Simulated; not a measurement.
Al$_{4}$CN$_{4}$O: single-point calculation

Al$_{4}$CN$_{4}$O (slab, 10 atoms in the cell), computed with DFT, PBE, dispersion d3bj, plane waves, PAW, PAW set soft_1, no spin polarisation.

Figures and captions count atoms from 1; the log counts them from 0 in places.

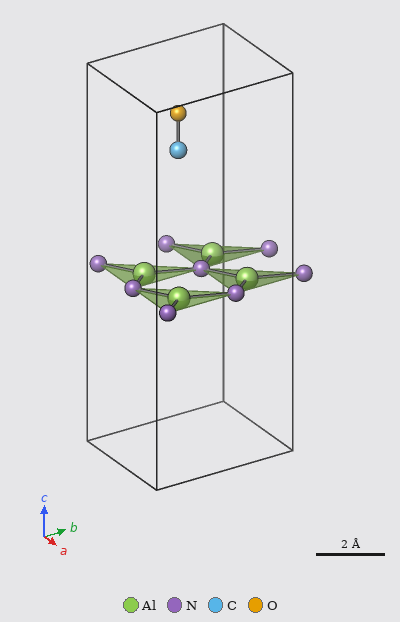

The structure as given in the input (polyhedral view of the cell of the calculation, with the vacuum cut short, seen slightly off an axis; polyhedra are completed across the faces of the cell). An atom can appear more than once, as a periodic image.

**Input file**
```yaml
crystal:
  lattice:
    - [6.2421699814, 1.0e-10, 0.0]
    - [-3.1210849907, 5.4058777786, 0.0]
    - [0.0, 0.0, 16.65]
  atoms:
    - { symbol: Al, position: [0.1666666667, 0.3333333333, 0.2402402402] }
    - { symbol: Al, position: [0.1666666667, 0.8333333333, 0.2402402402] }
    - { symbol: Al, position: [0.6666666667, 0.3333333333, 0.2402402402] }
    - { symbol: Al, position: [0.6666666667, 0.8333333333, 0.2402402402] }
    - { symbol: "N", position: [0.3333333333, 0.1666666666, 0.2402402402] }
    - { symbol: "N", position: [0.3333333333, 0.6666666666, 0.2402402402] }
    - { symbol: "N", position: [0.8333333333, 0.1666666666, 0.2402402402] }
    - { symbol: "N", position: [0.8333333333, 0.6666666666, 0.2402402402] }
    - { symbol: C, position: [0.1666666667, 0.5833333333, 0.45015561] }
    - { symbol: O, position: [0.1666666667, 0.5833333333, 0.5183865429] }
kpoints:
  mp_grid: { grid: [9, 9, 1] }
hamiltonian:
  xc: pbe
  pseudopotentials: { kind: paw, paw: { folder: soft_1 } }
  dispersion: d3bj
scf:
  occupations: { method: gaussian, width: 0.05 }
output:
  forces: true
  eigenvalues: true
efield:
  axis: 3
  dipole_correction: true
  ramp_width: 0.04
```

Machine: 1 thread of Intel Xeon @ 2.50GHz (Skylake/Cascade Lake), 32 GiB of memory available, shared host.

Run as:
```bash
dft run input.yaml --threads 1 --pin off --max-ram 3072MiB --backend cpu --events-out ev --progress --plain --runs-dir out
```

**What the program printed**
```
Engine: dft, x86_64-unknown-linux-gnu
Pseudopotentials: kind: paw
Pseudopotential: Al, paw, valence charge 3, recommended cutoff 420 eV (normal), [file]
Pseudopotential: N, paw, valence charge 5, recommended cutoff 420 eV (normal), [file]
Pseudopotential: C, paw, valence charge 4, recommended cutoff 420 eV (normal), [file]
Pseudopotential: O, paw, valence charge 6, recommended cutoff 420 eV (normal), [file]
Functional definition: PBE
  parameter kappa = 0.804
  parameter beta = 0.06672455060314922
  exchange = pbe_x(kappa = kappa, mu = beta*pi^2/3)
  correlation = pbe_c(beta = beta)
Crystal: 10 atoms, lattice volume = 561.844 Å³
Basis set: ecut = 420 eV, 10987 PW (Γ), exchange–correlation on 90×90×240 points (8 copies of the dense FFT grid, shifted against one another)
Bands: 31, of which v1, the nominal top of the filled ones, is band 21 counted from 1 (20 counted from 0)
Symmetry: 2 space group operations
Space group: Cm (ITA 8), of the structure as read, at distance tolerance 8.3e-5 Å
k-points: 25 of 81 (time reversal used)
Non-local potential: Al, projectors of the file, l = 0: 2, l = 1: 2, l = 2: 1
Non-local potential: N, projectors of the file, l = 0: 2, l = 1: 2, l = 2: 1
Non-local potential: C, projectors of the file, l = 0: 2, l = 1: 2, l = 2: 1
Non-local potential: O, projectors of the file, l = 0: 2, l = 1: 2, l = 2: 1
PAW form: soft (Blöchl's): semilocal exchange-correlation on the pseudo side does not see the compensation charge
PAW one-centre angular grid: Al, 110 points (default); XC on 64 Gauss nodes
PAW one-centre angular grid: N, 110 points (default); XC on 64 Gauss nodes
PAW one-centre angular grid: C, 110 points (default); XC on 64 Gauss nodes
PAW one-centre angular grid: O, 110 points (default); XC on 64 Gauss nodes
Initial wavefunctions: pseudopotential atomic-orbital guess
Functional: x = pbe(κ = 0.804, μ = 0.2195149727645171), c = pbe(β = 0.06672455060314922)
SCF iter   1: F=—  HF=-4526.792792 eV  |F-HF|=—  |Δ(HF+E_count)|=         —  Δρ=8.51e-2  dr2=5.39e1  ethr=3.10e-3  p=0.000 e·Å  D=2.63e-6 V/Å  ΔV_dip=-0.00 eV  dr2_dipole=3.81e-4  V_vac-E_F(+/−)=8.27/8.27 eV  ⟨swp⟩=8.4  Hψ=4405  notcnv=0
efield: sawtooth ramp at fractional position 0.8593 (placed from the atoms, in the widest stretch of the axis that holds none; the zero of the levels goes with the place), width 0.0400; the density the first Hamiltonian is built on has a dipole p = 0.000 e·Å; the dipole correction subtracts the counter field D = 2.63e-6 V/Å, which shifts the + side's vacuum level by -0.00 eV against the − side's; the planar-averaged density in the ramp window peaks in size at 5.3e-5 e/Å³
preconditioner: auto → Resta (q_TF=auto, 1.771 Å⁻¹)  ε∞=1.6  [insulator: Δε(μ)=5.073 eV  Ē_g=12.993 eV  σ=0.050 eV  W_gap=1.00  n_scr=50 (ndim 8)  ℏωp=9.9 eV  f_vac=0.597  D(μ)=0.00/eV (n_scr^D=0)  ε∞_Penn≈1.6  vacuum switching on, ρ_ref=1.2e-2 e/Å³]
SCF iter   2: F=—  HF=-4512.460922 eV  |F-HF|=—  |Δ(HF+E_count)|=    1.43e1  Δρ=4.55e-2  dr2=7.30e0  ethr=3.10e-3  p=-0.043 e·Å  D=-1.37e-2 V/Å  ΔV_dip=0.23 eV  dr2_dipole=1.65e-2  V_vac-E_F(+/−)=4.38/4.15 eV  ⟨swp⟩=4.7  Hψ=2516  notcnv=0  defer=70
SCF iter   3: F=—  HF=-4510.655840 eV  |F-HF|=—  |Δ(HF+E_count)|=    1.81e0  Δρ=1.44e-2  dr2=9.47e-1  ethr=3.10e-3  p=0.055 e·Å  D=1.76e-2 V/Å  ΔV_dip=-0.29 eV  dr2_dipole=8.88e-4  V_vac-E_F(+/−)=4.43/4.72 eV  ⟨swp⟩=3.1  Hψ=1752  notcnv=0  defer=66
SCF iter   4: F=—  HF=-4510.689855 eV  |F-HF|=—  |Δ(HF+E_count)|=   3.40e-2  Δρ=1.61e-2  dr2=1.43e0  ethr=2.26e-3  p=-0.044 e·Å  D=-1.42e-2 V/Å  ΔV_dip=0.24 eV  dr2_dipole=2.43e-2  V_vac-E_F(+/−)=4.19/3.95 eV  ⟨swp⟩=2.8  Hψ=1743  notcnv=0  defer=66
SCF iter   5: F=—  HF=-4510.416425 eV  |F-HF|=—  |Δ(HF+E_count)|=   2.73e-1  Δρ=1.41e-3  dr2=1.13e-2  ethr=2.26e-3  p=0.047 e·Å  D=1.52e-2 V/Å  ΔV_dip=-0.25 eV  dr2_dipole=1.33e-4  V_vac-E_F(+/−)=3.61/3.87 eV  ⟨swp⟩=3.2  Hψ=1668  notcnv=0  defer=69
SCF iter   6: F=—  HF=-4510.413781 eV  |F-HF|=—  |Δ(HF+E_count)|=   2.64e-3  Δρ=4.23e-4  dr2=8.59e-4  ethr=2.68e-5  p=0.035 e·Å  D=1.14e-2 V/Å  ΔV_dip=-0.19 eV  dr2_dipole=2.70e-11  V_vac-E_F(+/−)=3.73/3.92 eV  ⟨swp⟩=2.3  Hψ=1492  notcnv=0  defer=67
SCF iter   7: F=—  HF=-4510.414474 eV  |F-HF|=—  |Δ(HF+E_count)|=   6.93e-4  Δρ=1.17e-4  dr2=8.70e-5  ethr=2.04e-6  p=0.036 e·Å  D=1.15e-2 V/Å  ΔV_dip=-0.19 eV  dr2_dipole=6.67e-6  V_vac-E_F(+/−)=3.72/3.91 eV  ⟨swp⟩=2.0  Hψ=1093  notcnv=0  defer=67
SCF iter   8: F=—  HF=-4510.414446 eV  |F-HF|=—  |Δ(HF+E_count)|=   2.75e-5  Δρ=4.91e-5  dr2=1.49e-5  ethr=2.07e-7  p=0.033 e·Å  D=1.07e-2 V/Å  ΔV_dip=-0.18 eV  dr2_dipole=1.70e-7  V_vac-E_F(+/−)=3.72/3.90 eV  ⟨swp⟩=2.0  Hψ=1046  notcnv=0  defer=67
SCF iter   9: F=—  HF=-4510.414445 eV  |F-HF|=—  |Δ(HF+E_count)|=   1.44e-6  Δρ=1.65e-5  dr2=1.60e-6  ethr=3.54e-8  p=0.034 e·Å  D=1.08e-2 V/Å  ΔV_dip=-0.18 eV  dr2_dipole=3.97e-8  V_vac-E_F(+/−)=3.72/3.90 eV  ⟨swp⟩=2.0  Hψ=1168  notcnv=0  defer=67
SCF iter  10: F=-4510.414445 eV  HF=-4510.414445 eV  |F-HF|=1.04e-7  |Δ(HF+E_count)|=   2.65e-8  Δρ=5.15e-6  dr2=8.60e-8  ethr=2.38e-10  p=0.034 e·Å  D=1.09e-2 V/Å  ΔV_dip=-0.18 eV  dr2_dipole=9.79e-11  V_vac-E_F(+/−)=3.72/3.90 eV  ⟨swp⟩=17.6  Hψ=6000  notcnv=0
SCF 1 converged in 10 iterations: F = -4510.414445 eV  dr2 = 8.60e-8
  greatest PAW one-centre occupation: 0.893 electrons in one spin orbital (limit 2), on the O atom at site 9 (counted from 0), in its partial waves of l = 0
```

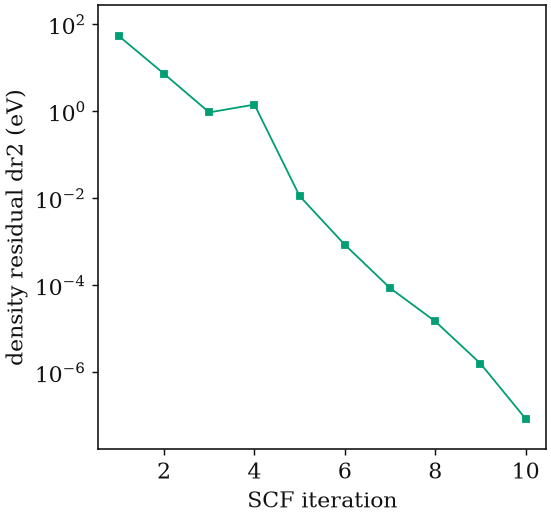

Convergence of the self-consistent field: density residual dr2 against the SCF iteration. The residual falls almost steadily, with no more than small rises.

```
SCF converged after 10 iterations
Free energy (F): -4510.414445 eV
Harris-Foulkes:  -4510.414445 eV  (|F-HF|=1.04e-7)
Internal energy: -4510.414445 eV  (E = F + TS)
E sigma→0 (E₀):  -4510.414445 eV
Fermi energy:    -1.578874 eV
Dipole field:    D = 0.010843 V/Å  (p = 0.033666 e·Å, saw-weighted, corrected)
Work function:   Φ+ = 3.7190 eV   Φ− = 3.8995 eV
Levels:          The Fermi level and band energies are counted from a zero that moves with the ramp; work functions are not
--- Per-component energies (eV) ---
  E_band       = -378.196234
  E_kinetic    = 856.718664
  E_local      = -8067.003608  (includes V_loc(G=0)·N_el)
  E_nonlocal   = 259.879923
  E_hartree    = 3639.819234
  E_xc         = -503.183042
  E_vxc        = -560.815233  (∫ρ·V_xc dr)
  E_paw        = -2653.980003  (= ΣΔE_a)
  E_vpaw       = -147.221568  (= ΣTr[D̂ρ^β])
  E_aug_tail   = 0.004261  (compensation charges beyond the density's cutoff)
  E_efield     = 0.000183  (sawtooth field / dipole correction)
  E_vefield    = 0.601996  (∫n·V_field dr)
  E_ewald      = 1958.176292
  E_disp       = -0.846349  (pairwise vdW)
  E_smearing   = -0.000000  (= −TS)
  E_closure    = -0.000000  (closes the sum)
  Σ components = -4510.414445   (vs F -4510.414445, Δ=0.00e0)
--- Forces (eV/Å), atoms counted from 1 ---
  atom   1  Al    -0.01942711     0.07697848     0.02986940
  atom   2  Al     0.05695176    -0.05531361     0.02986940
  atom   3  Al     0.01443746     0.00833547    -0.00429486
  atom   4  Al    -0.05825353    -0.03363269    -0.03865383
  atom   5  N     -0.00242591    -0.00140060     0.03512414
  atom   6  N      0.04241911     0.02449069    -0.09858399
  atom   7  N      0.00237432    -0.00350376     0.02298418
  atom   8  N     -0.00184718     0.00380810     0.02298418
  atom   9  C     -0.05395579    -0.03115139     0.00120647
  atom  10  O      0.01972649     0.01138909    -0.00040001
  max |Σ_I F_I| component: 1.05e-4 eV/Å
--- Band table (eV; the first three rows and the last of 25) ---
  k-point 0: bands = ["-27.1288", "-16.6898", "-15.3179", "-15.3139", "-15.2726", "-12.0334", "-9.6834", "-9.6803", "-7.8501", "-7.8337", "-7.8298", "-7.0268", "-5.2053", "-4.4562", "-4.4419", "-4.4414", "-3.7131", "-3.7125", "-3.3205", "-3.3171", "-3.2588", "-0.0127", "0.0206", "0.0507", "1.4726", "2.0321", "2.2897", "2.4103", "2.4176", "3.1321", "3.1408"]
  k-point 1: bands = ["-27.1288", "-16.6564", "-15.3614", "-15.3197", "-15.2837", "-12.0334", "-9.6839", "-9.6805", "-7.7857", "-7.7727", "-7.7256", "-7.0229", "-5.1661", "-4.5679", "-4.5573", "-4.4266", "-3.8904", "-3.7379", "-3.3946", "-3.3265", "-3.2785", "-0.0604", "0.0384", "0.1906", "1.5385", "2.0948", "2.3533", "2.4660", "2.4991", "3.1002", "3.2285"]
  k-point 2: bands = ["-27.1288", "-16.5583", "-15.5083", "-15.3270", "-15.2946", "-12.0333", "-9.6853", "-9.6811", "-7.6165", "-7.6039", "-7.4135", "-7.0111", "-5.0492", "-4.8716", "-4.8601", "-4.3699", "-4.3531", "-3.8091", "-3.6272", "-3.3437", "-3.3004", "-0.0987", "0.0326", "0.5161", "1.7284", "2.2769", "2.5069", "2.6084", "2.6821", "2.8957", "3.4396"]
  k-point 24: bands = ["-27.1288", "-16.0733", "-16.0513", "-15.4955", "-15.2013", "-12.0329", "-9.6853", "-9.6851", "-7.1493", "-7.0340", "-6.9430", "-6.0209", "-6.0109", "-5.9583", "-5.2021", "-4.4580", "-4.3804", "-4.1873", "-4.1652", "-3.6152", "-3.1556", "-0.1095", "-0.0328", "1.6816", "1.7429", "2.5558", "2.6471", "2.9730", "2.9899", "3.1088", "3.1913"]
```

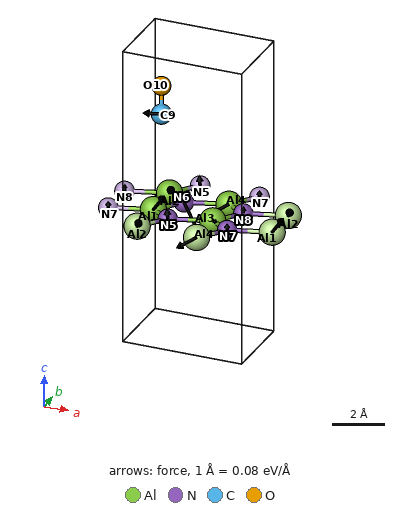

Forces on the atoms as black arrows (ball-and-stick view of the cell of the calculation, with the vacuum cut short, seen slightly off an axis; neighbours outside the cell are drawn fainter; atoms are numbered from 1 in the order of the input). The largest act on N6 (0.11 eV/Å); Al1, Al2 (0.08 eV/Å); Al4 (0.08 eV/Å); C9 (0.06 eV/Å), among others. The geometry is not a stationary point of this energy.

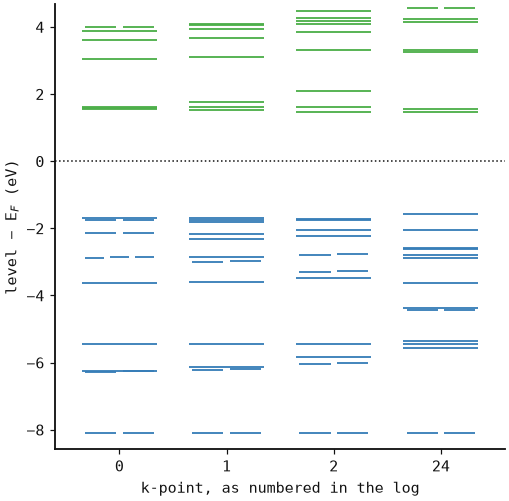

Kohn–Sham levels near the Fermi level (dotted) at the few k-points that the log prints; levels within 0.02 eV of each other stand side by side. Among these points the highest filled and lowest empty levels are 3.05 eV apart; the gap on the full mesh, 2.85 eV, has an edge at a point that isn't printed.

**Key numbers**

| quantity | value |
| --- | --- |
| outcome | converged |
| electrons treated | 42 |
| free energy | −4510.4144 eV |
| Fermi energy | −1.579 eV |
| gap on the k-point mesh | 2.85 eV |
| largest force (length of the vector) | 0.110 eV/Å |
| wall time | 61 s |
| peak memory | 0.84 GiB |

Settings chosen away from the usual ones: kpoints.mp_grid.grid set to [9, 9, 1] (from [6, 6, 1]); basis.ecutwfc removed.
